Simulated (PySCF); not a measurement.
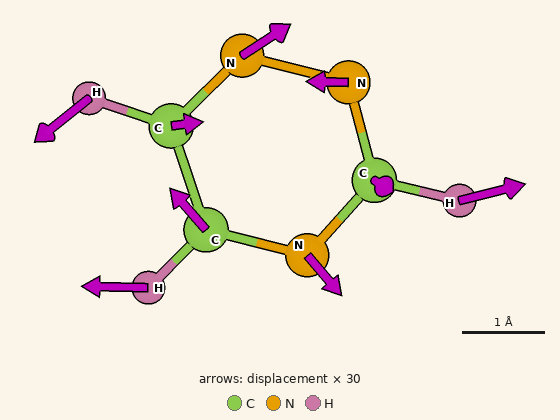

This is a relaxation of C$_{3}$H$_{3}$N$_{3}$. The starting structure is drawn; purple arrows show the displacements, 30 times their true length. The two geometries are superimposed by the best rigid fit.

The picture is a ball-and-stick view, seen at a tilt.

The start comes from GFN2-xTB. Its atoms were then displaced at random by about 0.01 Å.

All numbers below come from PBE0-D3(BJ)/def2-SVP geometry optimisation, gas phase (PySCF). 

### What happened in the run?

After 6 geometry steps the energy has fallen by 0.110 eV. The atom that moves furthest after the best rigid fit is an H atom (0.034 Å). Largest moves by element: H 0.034 Å, N 0.027 Å, C 0.023 Å. Near-neighbour distances that change, for instance: C–N 1.285 → 1.322 Å, N–N 1.350 → 1.316 Å, C–H 1.065 → 1.094 Å, C–C 1.422 → 1.398 Å. Bond angles that change, for instance: C–C–H 125.0° → 122.3°, N–N–C 116.3° → 118.5°. Cost: 21 s on 1 thread of AMD EPYC 7B13, on a shared host.
